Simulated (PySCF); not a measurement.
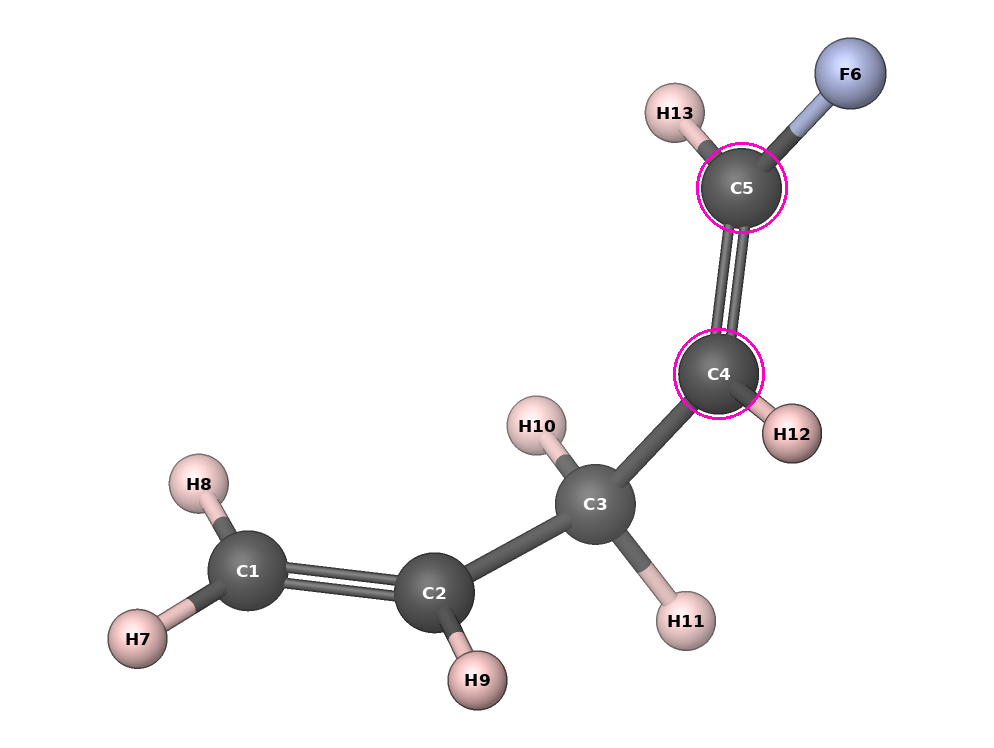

Depth is shown by fading: the farther an atom, the more it takes the colour of the background. Circles mark the stereogenic atoms. The computed structure is the end point of a PBE0-D3(BJ)/def2-SVP optimisation. No frequency run is at hand to confirm it as a minimum.

Q: Give the R/S and E/Z labels.

A: C4=C5: E.

Q: Give a SMILES with the stereochemistry.

A: C=CC/C=C/F

Run time: the PBE0-D3(BJ)/def2-SVP geometry optimisation behind this (13 atoms in its input) took 45 s (wall time) on one thread of Arm Neoverse V1, with a peak memory of 0.51 GiB. The host was shared with other jobs.
